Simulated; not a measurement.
## SnO: single-point calculation

SnO (2 atoms in the cell), computed with DFT, PBEsol, plane waves, PAW, no spin polarisation.

The structure was built on a prototype by a generator. Some settings of this run were made unusual or wrong on purpose. The geometry comes from this level: r2SCAN. Figures and captions count atoms from 1; the log counts them from 0 in places.

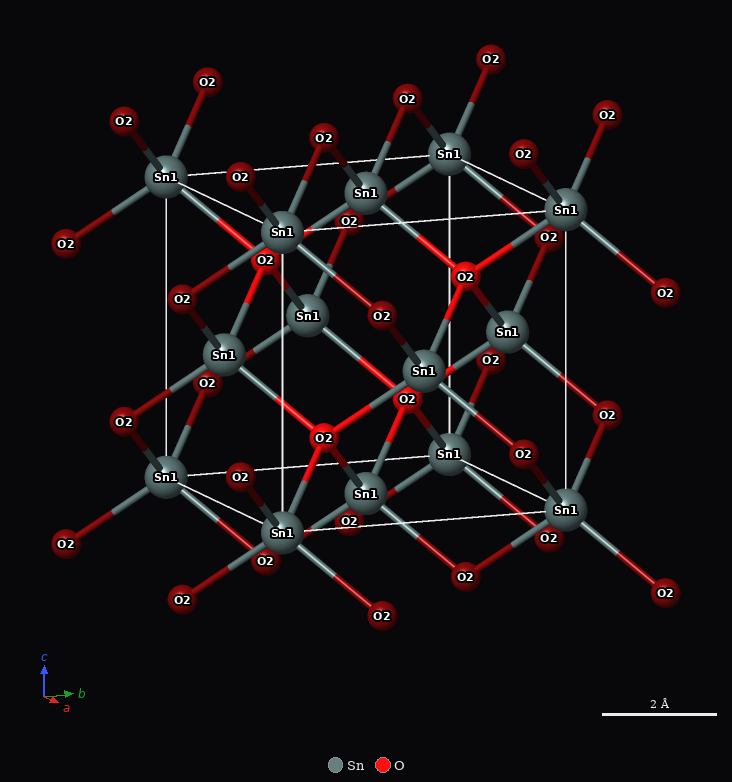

Fig. 1: The structure (ball-and-stick view of the cell 4 times as large as that of the calculation, set on its symmetry axes, seen slightly off an axis; neighbours outside the cell are drawn fainter; atoms are numbered from 1 in the order of the input). An atom can appear more than once, as a periodic image. Near neighbours in the periodic cell (some may lie outside the picture): Sn has 4 O at 2.35 Å; O has 4 Sn at 2.35 Å.

Input:
```yaml
crystal:
  lattice:
    - [0.0, 2.7082147278, 2.7082147278]
    - [2.7082147278, 0.0, 2.7082147278]
    - [2.7082147278, 2.7082147278, 0.0]
  atoms:
    - { symbol: Sn, position: [0.0, 0.0, 0.0] }
    - { symbol: O, position: [0.25, 0.25, 0.25] }
kpoints:
  mp_grid: { grid: [4, 4, 4] }
hamiltonian:
  xc: pbesol
scf:
  occupations: { method: fermi_dirac, width: 0.02 }
output:
  optics:
    e_range: [0, 15]
    de: 0.2
    sigma: 5
    scissors: 0
    scheme: fermi_dirac
    drude_damping: 0.05
    bands: auto
```

Run on 4 threads of Intel Xeon @ 2.50GHz (Skylake/Cascade Lake), 32 GiB of memory available, shared host.

Run as:
```bash
dft run input.yaml --threads 4 --pin off --max-ram 3686MiB --backend cpu --events-out ev --progress --plain --runs-dir out
```

What the program printed:
```
Engine: dft, x86_64-unknown-linux-gnu
Pseudopotentials: kind: paw
Pseudopotential: Sn, paw, valence charge 14, recommended cutoff 420 eV (normal), Sn.paw
Pseudopotential: O, paw, valence charge 6, recommended cutoff 420 eV (normal), O.paw
Functional definition: PBEsol
  exchange = pbesol_x
  correlation = pbesol_c
Crystal: 2 atoms, lattice volume = 39.726 Å³
Basis set: ecut = 420 eV, 749 PW (Γ)
Bands: 14, of which v1, the nominal top of the filled ones, is band 10 counted from 1 (9 counted from 0)
Symmetry: 24 space group operations
Space group: F-43m (ITA 216), of the structure as read, at distance tolerance 3.4e-5 Å
k-points: 8 of 64 (time reversal used)
Non-local potential: Sn, projectors of the file, l = 0: 2, l = 1: 2, l = 2: 2, l = 3: 2
Non-local potential: O, projectors of the file, l = 0: 2, l = 1: 2, l = 2: 1
PAW form: soft (Blöchl's): semilocal exchange-correlation on the pseudo side does not see the compensation charge
PAW frozen core: Sn, regenerated for the run's functional, and the local potential with it (the file was generated under x = pbe(κ = 0.804, μ = 0.2195149727645171), c = pbe(β = 0.06672455060314922))
PAW frozen core: O, regenerated for the run's functional, and the local potential with it (the file was generated under x = pbe(κ = 0.804, μ = 0.2195149727645171), c = pbe(β = 0.06672455060314922))
PAW one-centre angular grid: Sn, 590 points (default); XC on 64 Gauss nodes
PAW one-centre angular grid: O, 110 points (default); XC on 64 Gauss nodes
Initial density: superposition of atomic densities (neutral atoms: chi_scale 0, normalization atom), corrected by the library's trained network
Initial wavefunctions: pseudopotential atomic-orbital guess
Functional: x = pbesol(κ = 0.804, μ = 0.12345679012345678), c = pbesol(β = 0.046)
SCF iter   1: F=—  HF=-6509.781322 eV  |F-HF|=—  |Δ(HF+E_count)|=         —  Δρ=2.32e-2  dr2=2.29e-1  ethr=1.77e-3  ⟨swp⟩=5.9  Hψ=629  notcnv=0
preconditioner: auto → LDOS  [insulator: Δε(μ)=0.945 eV  Ē_g=18.833 eV  σ=0.020 eV  W_gap=0.50  n_scr=14 (ndim 8)  ℏωp=26.3 eV  f_vac=0.025  D(μ)=2.34/eV (n_scr^D=14)  ε∞_Penn≈3.0  β→1.0]
SCF iter   2: F=—  HF=-6509.745539 eV  |F-HF|=—  |Δ(HF+E_count)|=   3.58e-2  Δρ=7.77e-3  dr2=3.53e-2  ethr=1.14e-3  ⟨swp⟩=2.0  Hψ=207  notcnv=0
SCF iter   3: F=—  HF=-6509.738315 eV  |F-HF|=—  |Δ(HF+E_count)|=   7.22e-3  Δρ=6.55e-3  dr2=1.46e-2  ethr=1.76e-4  ⟨swp⟩=2.1  Hψ=225  notcnv=0
SCF iter   4: F=—  HF=-6509.737160 eV  |F-HF|=—  |Δ(HF+E_count)|=   1.15e-3  Δρ=2.95e-3  dr2=4.93e-3  ethr=7.31e-5  ⟨swp⟩=2.0  Hψ=224  notcnv=0
SCF iter   5: F=—  HF=-6509.735243 eV  |F-HF|=—  |Δ(HF+E_count)|=   1.92e-3  Δρ=3.34e-4  dr2=2.91e-5  ethr=2.46e-5  ⟨swp⟩=2.0  Hψ=224  notcnv=0
SCF iter   6: F=—  HF=-6509.735281 eV  |F-HF|=—  |Δ(HF+E_count)|=   3.85e-5  Δρ=3.93e-5  dr2=3.49e-7  ethr=1.45e-7  ⟨swp⟩=3.0  Hψ=193  notcnv=0
SCF iter   7: F=—  HF=-6509.735284 eV  |F-HF|=—  |Δ(HF+E_count)|=   2.71e-6  Δρ=5.71e-6  dr2=9.07e-9  ethr=1.74e-9  ⟨swp⟩=2.0  Hψ=153  notcnv=0
SCF iter   8: F=—  HF=-6509.735284 eV  |F-HF|=—  |Δ(HF+E_count)|=  4.62e-10  Δρ=3.97e-7  dr2=5.29e-11  ethr=4.53e-11  ⟨swp⟩=2.1  Hψ=144  notcnv=0
SCF iter   9: F=-6509.735284 eV  HF=-6509.735284 eV  |F-HF|=1.82e-12  |Δ(HF+E_count)|=  1.27e-11  Δρ=3.61e-8  dr2=3.64e-13  ethr=1.00e-12  ⟨swp⟩=3.0  Hψ=257  notcnv=0
SCF 1 converged in 9 iterations: F = -6509.735284 eV  dr2 = 3.64e-13
  greatest PAW one-centre occupation: 0.993 electrons in one spin orbital (limit 2), on the Sn atom at site 0 (counted from 0), in its partial waves of l = 2
NSCF: frozen V_eff on 8 k-points
Optics k sum: 0 of 8 k-points
Optics k sum: 1 of 8 k-points
Optics k sum: 2 of 8 k-points
Optics k sum: 3 of 8 k-points
Optics k sum: 4 of 8 k-points
Optics k sum: 5 of 8 k-points
Optics k sum: 6 of 8 k-points
Optics k sum: 7 of 8 k-points
Optics k sum: 8 of 8 k-points
Optics k sum: 0 of 8 k-points
Optics k sum: 1 of 8 k-points
Optics k sum: 2 of 8 k-points
Optics k sum: 3 of 8 k-points
Optics k sum: 4 of 8 k-points
Optics k sum: 5 of 8 k-points
Optics k sum: 6 of 8 k-points
Optics k sum: 7 of 8 k-points
Optics k sum: 8 of 8 k-points
Optics k sum: 0 of 8 k-points
Optics k sum: 1 of 8 k-points
Optics k sum: 2 of 8 k-points
Optics k sum: 3 of 8 k-points
Optics k sum: 4 of 8 k-points
Optics k sum: 5 of 8 k-points
Optics k sum: 6 of 8 k-points
Optics k sum: 7 of 8 k-points
Optics k sum: 8 of 8 k-points
Optics k sum: 0 of 8 k-points
Optics k sum: 1 of 8 k-points
Optics k sum: 2 of 8 k-points
Optics k sum: 3 of 8 k-points
Optics k sum: 4 of 8 k-points
Optics k sum: 5 of 8 k-points
Optics k sum: 6 of 8 k-points
Optics k sum: 7 of 8 k-points
Optics k sum: 8 of 8 k-points
Optics k sum: 0 of 8 k-points
Optics k sum: 1 of 8 k-points
Optics k sum: 2 of 8 k-points
Optics k sum: 3 of 8 k-points
Optics k sum: 4 of 8 k-points
Optics k sum: 5 of 8 k-points
Optics k sum: 6 of 8 k-points
Optics k sum: 7 of 8 k-points
Optics k sum: 8 of 8 k-points
output.optics: what the bands over the 93 summed would add to eps1, eps2 and the energy-loss function is held between a lower and an upper bound (2 Lanczos steps). eps1, eps2 and their loss function (loss_summed_bands) are given on every row as the summed bands alone make them. Along an axis, on a row where the two bounds hold the loss function to about 1 % of the greater of itself and 0.5 % of |1/eps|, its cell (loss_completed) is given, with the completed eps1 and eps2 that it is formed of (a cell that is left empty reads nan in the table and null in the record). The two bounds hold it so along every axis on all 75 rows up to 15.000 eV. The run works to bound the rows up to 34.383 eV and no higher ones: a peak of the loss function over that energy may be left empty with no warning. To have the run work for it, set output.optics.bands.spectra_wanted_up_to to a higher energy. perfect_screening_sum, loss_f_sum_n_eff and, beside carriers, perfect_screening_limit are those of loss_summed_bands: over the bounded function the two sums would run over rows that are not all bounded, and lack what the bands left out lay past the top of the energy grid. Bounded is said of the bands left out alone, which are those that the basis at basis.ecutwfc holds: it says nothing of that cutoff, of the k-point mesh, of what the sum inside its cells errs by (eps2_relative_error), of the factors of all_electron_strengths, nor of how far the SCF is converged. The bands left out are taken at the k-points, and what their mean over the points' cells stands off that by is in neither bound: the run's estimate of it, which the test of a row counts in, is 0.01 % of |eps| at the most among the values given; where the mean stood off by over 0.5 % the points' spread read 0.1 to 3 times that
SCF converged after 9 iterations
Free energy (F): -6509.735284 eV
Harris-Foulkes:  -6509.735284 eV  (|F-HF|=1.82e-12)
Internal energy: -6509.732683 eV  (E = F + TS)
E sigma→0 (E₀):  -6509.733984 eV
Entropy (-TS):   -0.002601 eV (-1.300 meV/atom)
Fermi energy:    8.450390 eV
--- Per-component energies (eV) ---
  E_band       = -121.168796
  E_kinetic    = 358.198679
  E_local      = -1331.532766  (includes V_loc(G=0)·N_el)
  E_nonlocal   = 17.279773
  E_hartree    = 704.937598
  E_xc         = -452.104090
  E_vxc        = -190.044216  (∫ρ·V_xc dr)
  E_paw        = -4213.836017  (= ΣΔE_a)
  E_vpaw       = -384.947794  (= ΣTr[D̂ρ^β])
  E_aug_tail   = 0.002315  (compensation charges beyond the density's cutoff)
  E_ewald      = -1592.998302
  E_core_change = 0.320128  (= ΣΔE_core)
  E_smearing   = -0.002601  (= −TS)
  E_closure    = 0.000000  (closes the sum)
  Σ components = -6509.735284   (vs F -6509.735284, Δ=0.00e0)
--- Band table (eV; the first three rows and the last of 8) ---
  k-point 0: bands = ["-13.2273", "-13.2273", "-13.2273", "-13.1772", "-13.1772", "-10.4927", "2.1116", "4.7172", "4.7172", "4.7172", "12.8790", "12.8790", "12.8790", "17.3485"]
  k-point 1: bands = ["-13.2951", "-13.2149", "-13.2149", "-13.1727", "-13.1727", "-10.1865", "1.1660", "4.4929", "4.4929", "5.5366", "10.8411", "13.0547", "13.0547", "17.4293"]
  k-point 2: bands = ["-13.3581", "-13.2131", "-13.2131", "-13.1575", "-13.1575", "-9.8555", "0.3804", "4.2893", "4.2893", "6.0042", "10.0405", "13.0159", "13.0159", "16.8587"]
  k-point 7: bands = ["-13.3927", "-13.1972", "-13.1948", "-13.1670", "-13.1588", "-9.6597", "0.7188", "3.1397", "3.1763", "8.4504", "9.6991", "11.0031", "12.8003", "16.2269"]
```

File optics_head.txt:
```
# E[eV]	eps2_interband_xx	eps2_interband_yy	eps2_interband_zz	eps2_interband_xy	eps2_interband_xz	eps2_interband_yz	eps1_interband_xx	eps1_interband_yy	eps1_interband_zz	eps1_interband_xy	eps1_interband_xz	eps1_interband_yz	eps2_xx	eps2_yy	eps2_zz	eps2_xy	eps2_xz	eps2_yz	eps1_xx	eps1_yy	eps1_zz	eps1
# format = dft-optics/6
# intraband_term = drude
# n_periodic_directions = 3
# eps1_interband_at_0(xx yy zz xy xz yz) = 3.639735 3.639735 3.639735 0.000000 0.000000 -0.000000
# eps1_interband_at_0_completed(xx yy zz) = 3.644372 3.644372 3.644372
# k_sum = mesh_cells
# eps2_relative_error = 0.0000
# drude_weight_relative_error = 0.0193
# eps1_interband_at_0_relative_error = 0.0037
# f_sum_interband_n_eff(xx yy zz) = 21.794417 21.794417 21.794417
# f_sum_interband_n_eff_momentum_only(xx yy zz) = 10.454039 10.454039 10.454039
# fermi_ev = 8.374606
# fermi_mp_grid = 4 4 4
# fermi_mp_shift = 0 0 0
# occupation_method = fermi_dirac
# smearing_width_ev = 2e-2
# drude_damping_ev = 5e-2
# drude_plasma_energy_squared_ev2(xx yy zz xy xz yz) = 2.388313 2.388313 2.388313 0.000000 -0.000000 0.000000
# drude_plasma_energy_ev(xx yy zz) = 1.545417 1.545417 1.545417
# f_sum_intraband_n_eff(xx yy zz) = 0.068811 0.068811 0.068811
# unresolved_interband_energy_squared_ev2(xx yy zz xy xz yz) = 0.000000 0.000000 0.000000 0.000000 0.000000 0.000000
# f_sum_unresolved_interband_n_eff(xx yy zz) = 0.000000 0.000000 0.000000
# f_sum_n_eff(xx yy zz) = 21.863228 21.863228 21.863228 of n_electrons = 20.000000
# loss_f_sum_n_eff(xx yy zz) = 21.863036 21.863036 21.863036
# perfect_screening_sum(xx yy zz) = 1.000000 1.000000 1.000000
# perfect_screening_sum_on_rows(xx yy zz) = 1.106656 1.106656 1.106656
# perfect_screening_limit(xx yy zz) = 1.000000 1.000000 1.000000
# the maxima of the summed bands' own loss function (the loss_summed_bands columns) are measured between the rows too: peak_sampling_summed_bands says what part of their heights the rows count for, and missed_extrema_summed_bands lists those of which they count for under four fifths, the half width
# peak_sampling_summed_bands_xx(least_part_sampled least_sampled_at_ev n_extrema n_missed) = 9.516943e-1 0.8124000968323803 1 0
# peak_sampling_summed_bands_yy(least_part_sampled least_sampled_at_ev n_extrema n_missed) = 9.516943e-1 0.8124000968323805 1 0
# peak_sampling_summed_bands_zz(least_part_sampled least_sampled_at_ev n_extrema n_missed) = 9.516943e-1 0.8124000968323806 1 0
# peak_sampling_completed and missed_extrema_completed say the same of the loss function that is bounded in the bands left out (the loss_completed columns), of its maxima between two points that are bounded alone
# peak_sampling_completed_xx(least_part_sampled least_sampled_at_ev n_extrema n_missed) = 9.554429e-1 0.8118774577639121 1 0
# peak_sampling_completed_yy(least_part_sampled least_sampled_at_ev n_extrema n_missed) = 9.554429e-1 0.8118774577639122 1 0
# peak_sampling_completed_zz(least_part_sampled least_sampled_at_ev n_extrema n_missed) = 9.554429e-1 0.8118774577639121 1 0
# n_bands = 93
# n_bands_set_by = photon_energy
# the loss_summed_bands columns' heights are not shown to be converged in n_bands (drawn for output.optics.bands)
# valid_up_to_ev = 26.504548
# evaluated_top_ev = 211.400000
# all_electron_strengths = true
# band_completion = completed
# the eps1, eps2 and loss_summed_bands columns, and eps_inf_summed_bands or eps1_interband_at_0, are the summed bands' own on every row. eps_inf is eps_inf_completed where that is given along all three axes. loss_summed_bands is the loss function of that eps1 and eps2 (beside carriers the total's).
# response = whole
# tolerance = 0.01
# method = lanczos_chains
# lanczos_steps = 2
# chains_run = together
# ended_by = wanted_rows_settled
# boundable_up_to_ev = 41.504548
# wanted_up_to_ev = 34.382702
# the run works to bound the rows up to wanted_up_to_ev and no higher ones, so that a peak of the completed columns over that energy may read nan with no warning: a higher spectra_wanted_up_to under output.optics.bands (a deck at auto types it in the place of auto) has the run work for it too
# change_inside_cells = 0.0001 (estimated)
# the bands left out are taken at the k-points, and what their mean over the points' cells stands off that by is in neither bound: this much, as a part of |eps| at the most among the values given, which the test of a row counts in (under method = linear_solves it holds an estimate of how far a sum a
# bound_at_0(xx yy zz) = bounded bounded bounded
# rows_by_bound_xx(bounded bounds_too_wide limited_by_band_error limited_by_mesh_spread above_boundable_range not_finite) = 75 0 0 0 0 0
# rows_by_bound_yy(bounded bounds_too_wide limited_by_band_error limited_by_mesh_spread above_boundable_range not_finite) = 75 0 0 0 0 0
# rows_by_bound_zz(bounded bounds_too_wide limited_by_band_error limited_by_mesh_spread above_boundable_range not_finite) = 75 0 0 0 0 0
# bounded_ranges_ev_xx = 0.200000-15.000000
# bounded_ranges_ev_yy = 0.200000-15.000000
# bounded_ranges_ev_zz = 0.200000-15.000000
```

Outcome:

| quantity | value |
| --- | --- |
| outcome | converged |
| space group (tolerance 0.01 Å) | F-43m (216) |
| electrons treated | 20 |
| free energy | −6509.7353 eV |
| Fermi energy | 8.450 eV |
| band gap | none (metallic) |
| wall time | 28 s (CPU time 1.8 min) |
| peak memory | 0.97 GiB |

Some settings of this run were drawn to be unusual or wrong. It converged; results that depend on the unusual settings are not reference values. Warnings of the run: the optical spectrum is taken on partly filled bands.
